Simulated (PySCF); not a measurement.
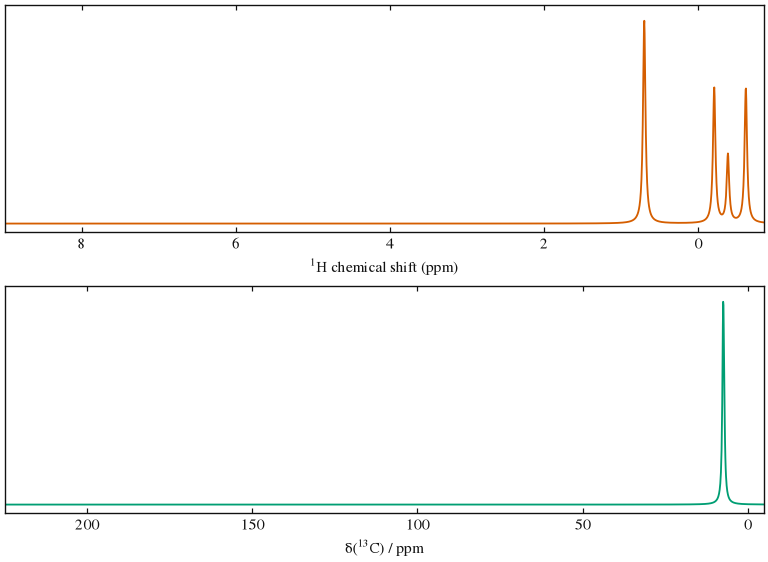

GIAO shifts, PBE0/pcSseg-1 in PySCF, at a GFN2-xTB geometry (no frequency check), against TMS for ¹H and TMS for ¹³C computed at the same level. Gas phase, fully decoupled, line heights follow the number of nuclei, widths are arbitrary (no quadrupolar broadening); values of one conformer, averaged over methyl-type rotors and exact or near symmetry.

### Which structure fits the spectrum?
A. C₇H₆O, SMILES Oc1cccc2c1C2
B. C₄H₆O (2,3-dihydrofuran), SMILES C1=COCC1
C. C₃H₈B⁻, SMILES [BH3-]C1CC1
D. C₄H₃BO₂, SMILES C#CC#CB(O)O

Option C. Its ¹H signals: 0.70 (3 H), −0.21 (2 H), −0.38 (1 H), −0.62 (2 H) ppm. Its ¹³C signals: 7.5 (2 C), 7.2 (1 C) ppm.

Caveats: the tight-binding geometry is rougher than a DFT one and adds to the error; an anion in a basis that has no diffuse functions.

Run times: 4 timed runs behind this (PBE0/pcSseg-1 NMR shielding; inputs of 10 to 14 atoms) took 10 to 23 s of wall time each, on one thread of various AMD EPYC and Intel Xeon processors. The hosts were shared with other jobs.
